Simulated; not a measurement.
The U³⁰⁺ ion; electrons: [Kr] 4d10 4f14 5s2. Theory: scalar-relativistic Kohn-Sham, r2SCAN, spin-polarised, spherical densities, finite nucleus (computed with the in-house radial solver).

Wanted: the number of electrons inside radius r (solid) and the radial density 4πr²ρ (dashed).

The count levels off at 62 electrons. Half of them lie within 0.219 bohr, 90 % within 0.476 bohr and 99 % within 0.753 bohr. The radial density has minima at 0.0173, 0.0755 and 0.214 bohr, where the count stands at 1.8, 10.9 and 30.5; these part the shells that the density resolves.

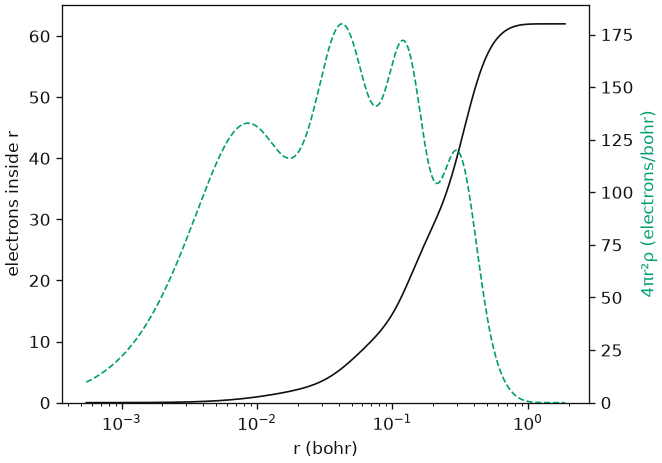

The run behind this took 0.28 s of wall time on one thread (processor not recorded).
